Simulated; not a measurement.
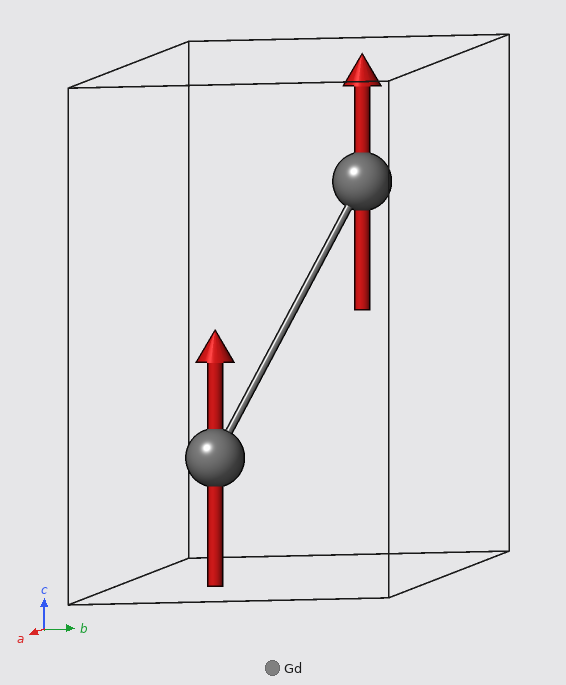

An orthographic ball-and-stick view of the structure, slightly off an axis. The simulation cell is outlined; an atom on or near a face, edge or corner is repeated at each equivalent position. Arrows are the site magnetic moments above 0.25 μB; longer means larger, and red and blue are up and down (without spin-orbit coupling the axis itself is arbitrary).

This is the state reached for Gd. Calculation details: DFT HSE06, scalar-relativistic, plane waves, PAW; a 600 eV plane-wave basis, k-mesh 8×8×4, Gaussian smearing of 0.05 eV, collinear spins.

Question: Read the magnetic state from the picture.

Answer: Ferromagnetic (within this cell). Site moments: 2 Gd +7.6 μB. The net spin moment of the whole cell is 15.8 μB, including what lies between the atoms and on sites without an arrow.

Its origin is the standard structure of this element. The cell was then strained or its atoms displaced on purpose. A calculation with the program used it as input.

Run time: the HSE06 single point behind this (2 atoms in its input) took 2 min on 4 threads (processor not recorded). Command: `dft run input.yaml --threads 4 --pin off --max-ram 8192MiB --backend cpu --events-out ev --progress --plain --runs-dir out`. The program was a development build.
